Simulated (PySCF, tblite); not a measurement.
# C₅H₈BNO₂S: excited states

Aim: compute the excited states of C₅H₈BNO₂S (`CS(=O)(=O)B1C=CC=CN1`).

Computed with tblite 0.8.0 and PySCF 2.14.0 and routines of our own; the level stands in each step. Atoms count from 0.

### Step 1. The system as given

18 atoms, charge 0, multiplicity 1; geometry from: force field or distance geometry start.

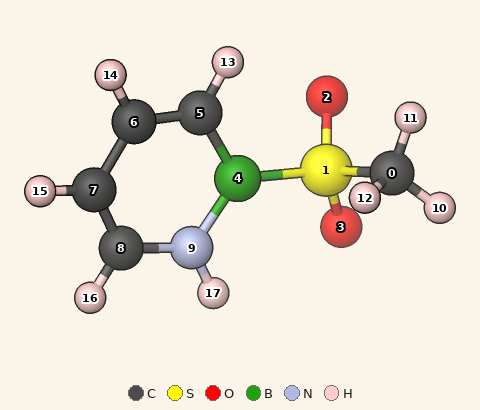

The starting geometry (carbon dark grey, sulfur yellow, oxygen red, boron green, nitrogen light blue, hydrogen pink).

### Step 2. Optimising the geometry with GFN2-xTB

What the job is given:

```
{"job": {"kind": "relax", "xc": "GFN2-xTB", "basis": "xTB"}, "charge": 0, "multiplicity": 1}
C     -2.760600     0.031700     0.809800
S     -1.879500     0.218000    -0.735000
O     -2.183400    -0.954200    -1.631000
O     -2.262900     1.485400    -1.398300
B     -0.095000     0.089000    -0.330600
C      0.607900    -1.294200    -0.083100
C      1.919900    -1.316900     0.128300
C      2.756500    -0.117000     0.145100
C      2.252800     1.096400    -0.065800
N      0.860000     1.293800    -0.305100
H     -3.607700     0.768900     0.899900
H     -3.152500    -1.000000     0.886600
H     -2.025500     0.238100     1.628500
H      0.026000    -2.194000    -0.084500
H      2.357500    -2.295700     0.307400
H      3.824800    -0.251400     0.339700
H      2.897800     1.967000    -0.049400
H      0.455100     2.241400    -0.474000
```

Run with:

```console
$ OMP_NUM_THREADS=1 python excited_run.py task.json out
```

The driver reads the jobs from task.json and runs them one after another.

Standard output:

```text
step      E/eV     max force
  0    -823.77151    3.748
  1    -824.36254    1.446
  2    -824.49718    0.949
  3    -824.56473    0.679
  4    -824.59943    0.552
  5    -824.62156    0.331
  6    -824.63075    0.243
  7    -824.64124    0.223
  8    -824.65000    0.252
  9    -824.65624    0.220
 10    -824.66070    0.183
 11    -824.66529    0.212
 12    -824.67065    0.177
 13    -824.67675    0.229
 14    -824.68334    0.240
 15    -824.69060    0.211
 16    -824.69857    0.243
 17    -824.70688    0.301
 18    -824.71552    0.301
 19    -824.72505    0.252
 20    -824.73497    0.265
 21    -824.74466    0.305
 22    -824.75468    0.346
 23    -824.76687    0.363
 24    -824.77993    0.339
 25    -824.78784    0.249
 26    -824.78510    0.652
 27    -824.79266    0.121
 28    -824.79354    0.090
 29    -824.79508    0.059
 30    -824.79545    0.054
 31    -824.79572    0.030
 32    -824.79588    0.027
 33    -824.79613    0.038
 34    -824.79637    0.046
 35    -824.79665    0.037
 36    -824.79696    0.049
 37    -824.79736    0.053
 38    -824.79775    0.043
 39    -824.79801    0.035
 40    -824.79817    0.028
 41    -824.79832    0.034
 42    -824.79848    0.039
 43    -824.79864    0.035
 44    -824.79879    0.034
 45    -824.79898    0.036
 46    -824.79930    0.052
 47    -824.79981    0.063
 48    -824.80044    0.065
 49    -824.80104    0.054
 50    -824.80155    0.062
 51    -824.80213    0.069
 52    -824.80294    0.071
 53    -824.80378    0.069
 54    -824.80445    0.067
 55    -824.80502    0.059
 56    -824.80557    0.053
 57    -824.80608    0.085
 58    -824.80648    0.065
 59    -824.80708    0.055
 60    -824.80772    0.051
 61    -824.80820    0.053
 62    -824.80906    0.051
 63    -824.80962    0.056
 64    -824.80987    0.056
 65    -824.81019    0.041
 66    -824.81047    0.037
 67    -824.81079    0.031
 68    -824.81094    0.036
 69    -824.81121    0.045
 70    -824.81144    0.038
 71    -824.81162    0.025
 72    -824.81170    0.021
 73    -824.81178    0.019
 74    -824.81188    0.022
 75    -824.81195    0.021
 76    -824.81200    0.017
 77    -824.81204    0.017
 78    -824.81210    0.018
 79    -824.81216    0.022
 80    -824.81221    0.018
 81    -824.81223    0.008
```

Relaxation path: (not every step is listed)

| step | energy from step 0 (eV) | largest force (eV/Å) |
| --- | --- | --- |
| 0 | 0.0000 | 3.7485 |
| 1 | -0.5910 | 1.4461 |
| 2 | -0.7257 | 0.9489 |
| 3 | -0.7932 | 0.6789 |
| 4 | -0.8279 | 0.5522 |
| 5 | -0.8501 | 0.3307 |
| 6 | -0.8592 | 0.2432 |
| 7 | -0.8697 | 0.2234 |
| 8 | -0.8785 | 0.2522 |
| 14 | -0.9118 | 0.2404 |
| 20 | -0.9635 | 0.2649 |
| 26 | -1.0136 | 0.6518 |
| 32 | -1.0244 | 0.0266 |
| 38 | -1.0262 | 0.0429 |
| 44 | -1.0273 | 0.0340 |
| 50 | -1.0300 | 0.0618 |
| 56 | -1.0341 | 0.0531 |
| 62 | -1.0376 | 0.0506 |
| 68 | -1.0394 | 0.0355 |
| 74 | -1.0404 | 0.0216 |
| 76 | -1.0405 | 0.0172 |
| 77 | -1.0405 | 0.0167 |
| 78 | -1.0406 | 0.0178 |
| 79 | -1.0406 | 0.0217 |
| 80 | -1.0407 | 0.0176 |
| 81 | -1.0407 | 0.0081 |

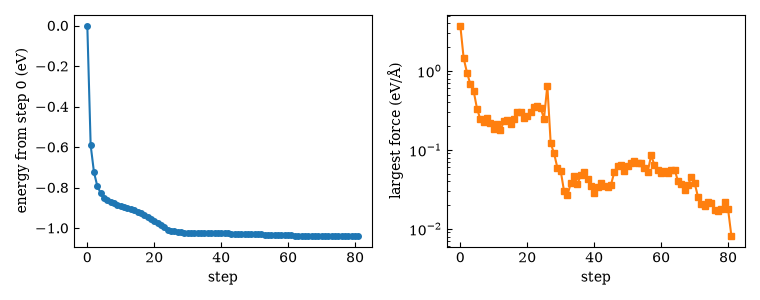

Energy and force, step by step.

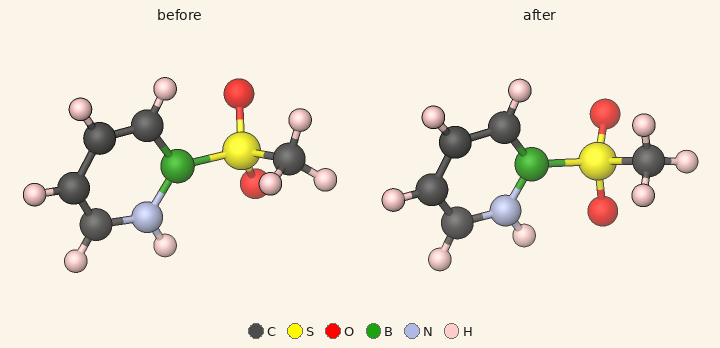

Before and after, at one scale.

Distances of close pairs at the start and the end, largest changes first:

| bond | before (Å) | after (Å) | change (Å) |
| --- | --- | --- | --- |
| B4–N9 | 1.538 | 1.399 | -0.139 |
| C8–N9 | 1.427 | 1.348 | -0.079 |
| B4–C5 | 1.571 | 1.494 | -0.077 |
| S1–O2 | 1.506 | 1.450 | -0.057 |
| C6–C7 | 1.463 | 1.408 | -0.054 |
| C0–S1 | 1.788 | 1.832 | +0.044 |
| C0–H10 | 1.127 | 1.083 | -0.044 |
| C5–C6 | 1.329 | 1.373 | +0.044 |

The next job starts from the end point, and lists it.

### Step 3. Vibrational analysis with GFN2-xTB

What the job is given:

```
{"job": {"kind": "ir", "xc": "GFN2-xTB", "basis": "xTB"}, "charge": 0, "multiplicity": 1}
C     -2.805857     0.004769     0.800314
S     -1.800002     0.380028    -0.684388
O     -2.373128    -0.377459    -1.779633
O     -1.800276     1.833329    -0.827820
B     -0.019954    -0.064568    -0.348807
C      0.636733    -1.365576    -0.017927
C      1.992184    -1.344278     0.199907
C      2.733856    -0.149571     0.120033
C      2.124002     1.033919    -0.183913
N      0.794832     1.070881    -0.404317
H     -3.822948     0.325769     0.614420
H     -2.767672    -1.064078     0.964536
H     -2.381043     0.547196     1.635206
H      0.128313    -2.316440     0.051023
H      2.526756    -2.253971     0.438490
H      3.797328    -0.169776     0.295471
H      2.678920     1.958705    -0.252329
H      0.349195     1.957437    -0.631922
```

Standard output:

```text
mode    cm-1     km/mol
  1      39.2      3.50
  2      75.9      6.88
  3     105.5      2.84
  4     123.1      5.10
  5     199.7      0.50
  6     250.9     12.31
  7     284.8      3.23
  8     306.8      1.75
  9     338.5      0.48
 10     391.6     29.72
 11     441.6     33.45
 12     488.2    104.36
 13     551.9      1.82
 14     623.1     15.49
 15     631.2     15.12
 16     700.2    161.59
 17     747.1     50.11
 18     833.8    105.09
 19     846.9     16.62
 20     850.0     42.83
 21     875.4      0.95
 22     903.7      6.49
 23     910.9      5.17
 24     955.9      0.08
 25    1039.8    115.40
 26    1050.9     13.90
 27    1093.5    168.84
 28    1119.1     60.90
 29    1180.3     26.25
 30    1192.2    305.05
 31    1205.8    115.59
 32    1256.1     27.61
 33    1259.7     25.88
 34    1328.6     12.25
 35    1385.4     34.25
 36    1408.8     48.44
 37    1432.0      3.66
 38    1441.9      9.15
 39    1519.2     69.50
 40    1589.7     58.66
 41    3061.9     23.53
 42    3062.5      1.81
 43    3074.5      9.85
 44    3082.7      8.86
 45    3084.7      6.91
 46    3086.2     31.96
 47    3111.6     19.76
 48    3312.3     62.14
```

The strongest bands and the atoms that carry them (share of the mass-weighted mode):

| cm⁻¹ | km/mol | atoms |
| --- | --- | --- |
| 488 | 104.4 | S1 29 %, O3 28 %, O2 26 % |
| 700 | 161.6 | S1 36 %, C0 34 % |
| 834 | 105.1 | H10 42 %, C0 16 %, H11 16 % |
| 1040 | 115.4 | B4 33 %, O3 20 %, O2 11 % |
| 1094 | 168.8 | O3 22 %, B4 20 %, S1 16 %, H13 11 % |
| 1192 | 305.1 | S1 26 %, O2 23 %, H14 16 %, O3 11 % |
| 1206 | 115.6 | H16 35 %, S1 14 %, H17 11 %, O2 10 % |
| 1519 | 69.5 | C6 29 %, C7 25 %, N9 16 % |

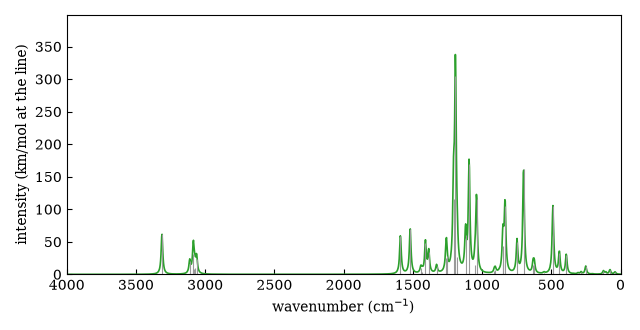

The infrared spectrum from these modes, unscaled. Lines are broadened to a width of 14 cm⁻¹ (Lorentzian).

### Step 4. Excited states: TDA B3LYP/def2-SVP

Settings changed since step 3:

```diff
@@ -1,2 +1,2 @@
-{"job": {"kind": "ir", "xc": "GFN2-xTB", "basis": "xTB"}, "charge": 0, "multiplicity": 1}
+{"job": {"kind": "states", "xc": "B3LYP", "basis": "def2-SVP", "tda": true, "soc": true, "nstates": 5, "ntriplets": 6, "nquad": 4}, "charge": 0, "multiplicity": 1}
 C     -2.805857     0.004769     0.800314
```

Level: TDA B3LYP/def2-SVP excited states, vertical, gas phase, spin-orbit mean-field couplings.

Standard output:

```text
coarse grid: 16336 points
cycle   1  E = -822.7162876001  dE =  2.239e+00  |g| = 1.244e+00  |ddm| = 5.031e+00
cycle   2  E = -821.7328787345  dE =  9.834e-01  |g| = 2.535e+00  |ddm| = 4.007e+00
cycle   3  E = -823.0070014532  dE = -1.274e+00  |g| = 2.848e-01  |ddm| = 3.039e+00
cycle   4  E = -823.0237269342  dE = -1.673e-02  |g| = 1.404e-01  |ddm| = 4.459e-01
cycle   5  E = -823.0276318335  dE = -3.905e-03  |g| = 5.878e-02  |ddm| = 1.697e-01
cycle   6  E = -823.0284012297  dE = -7.694e-04  |g| = 1.192e-02  |ddm| = 6.471e-02
cycle   7  E = -823.0284274967  dE = -2.627e-05  |g| = 4.477e-03  |ddm| = 1.531e-02
cycle   8  E = -823.0284317466  dE = -4.250e-06  |g| = 1.381e-03  |ddm| = 5.384e-03
final grid: 155384 points
cycle   9  E = -823.1487554050  dE = -3.970e-05  |g| = 7.907e-03  |ddm| = 3.778e-02
cycle  10  E = -823.1487346927  dE =  2.071e-05  |g| = 1.230e-02  |ddm| = 1.877e-02
cycle  11  E = -823.1487704416  dE = -3.575e-05  |g| = 1.751e-03  |ddm| = 1.225e-02
cycle  12  E = -823.1487711155  dE = -6.738e-07  |g| = 3.298e-04  |ddm| = 1.904e-03
cycle  13  E = -823.1487711356  dE = -2.009e-08  |g| = 1.709e-04  |ddm| = 5.369e-04
cycle  14  E = -823.1487711412  dE = -5.644e-09  |g| = 4.700e-05  |ddm| = 1.970e-04
cycle  15  E = -823.1487711417  dE = -4.759e-10  |g| = 1.416e-05  |ddm| = 6.255e-05
converged SCF energy = -823.1487711417

Singlet excitations
state   eV       nm        f     d(h-e)  d(exc)  Lambda  PR(NTO)  |dmu|/D   mu/D   main configurations
  1   4.7715   259.8   0.00822   2.939   4.005   0.586   1.014    9.191    5.753   H-1->L 0.53, H->L 0.45
  2   5.1877   239.0   0.07646   1.848   3.664   0.508   1.148    5.722    3.059   H-2->L 0.30, H-1->L 0.30, H->L 0.28
  3   5.3836   230.3   0.01064   2.583   3.860   0.705   1.036    8.013    4.830   H-1->L+1 0.58, H->L+1 0.38
  4   5.4857   226.0   0.10224   1.343   3.494   0.419   1.252    4.220    2.823   H-2->L 0.63, H->L 0.12
  5   5.8411   212.3   0.06150   2.388   3.878   0.557   1.105                     H-2->L+1 0.52, H->L+1 0.21, H-1->L+1 0.17

Triplet excitations (Tamm-Dancoff)
state   eV     d(h-e)  d(exc)  Lambda  PR(NTO)   main configurations
  1   3.6286   0.266   2.575   0.643   1.025   H->L 0.68, H-1->L 0.17
  2   4.2701   0.363   2.885   0.755   1.095   H->L+1 0.71, H->L 0.13, H-1->L+1 0.10
  3   4.6242   2.270   3.659   0.555   1.046   H-1->L 0.67, H-1->L+1 0.19, H->L 0.11
  4   5.0016   0.087   2.619   0.700   1.156   H-5->L 0.77, H-2->L 0.08
  5   5.1596   2.725   3.955   0.652   1.055   H-1->L+1 0.62, H-1->L 0.15, H->L+1 0.14
  6   5.2682   2.693   3.859   0.374   1.043   H-2->L 0.75, H-2->L+1 0.12, H-5->L 0.08
S1 - T1 = 1.1428 eV

Spin-orbit couplings |<S|Hso|T>| (cm-1)
             T1       T2       T3       T4       T5       T6
S0        0.448    3.996   10.127    3.294   12.776   11.092
S1        2.170    2.514    4.054    9.683    3.495   32.012
S2        4.897    7.347   23.633    3.070    7.665    6.934
S3        1.140    2.273    5.667    0.399    2.170    9.309
S4        4.520    6.333   20.616    2.788    5.513    6.652
S5        2.355    7.413    7.810    6.148   29.234    6.314
T1 sublevels (cm-1): 0.000 0.001 0.001   radiative rates (1/s): 1.55 0.0314 0.249
```

Wall time 69 s (1 thread of Arm Neoverse N1, shared host); peak memory 0.84 GiB.

In short:

| quantity | value |
| --- | --- |
| S1 less T1 | 1.14 eV |

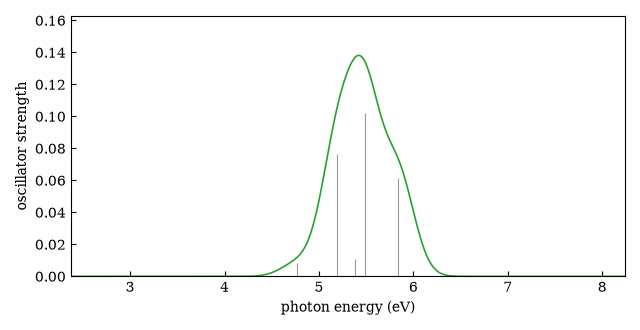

Absorption lines of the singlets. Lines are broadened to a width of 0.40 eV (Gaussian).

### Step 5. Outcome

| quantity | value |
| --- | --- |
| strongest single infrared mode (GFN2-xTB) | 1192 cm⁻¹, 305 km/mol |
| zero-point energy (GFN2-xTB) | 82.7 kcal/mol |
| S1 less T1 (step 4, TDA B3LYP/def2-SVP) | 1.14 eV |

All 48 modes are real, so the xTB geometry is a minimum. The strongest single mode, at 1192 cm⁻¹, is carried by S1, O2, H14, O3. GFN2-xTB is a fitted tight-binding method: band positions and strengths are rough. Its intensities can rank the bands wrongly. In step 4, the number of triplets below S1 is 3, and the largest singlet-triplet spin-orbit coupling is S1–T6, 32.01 cm⁻¹.
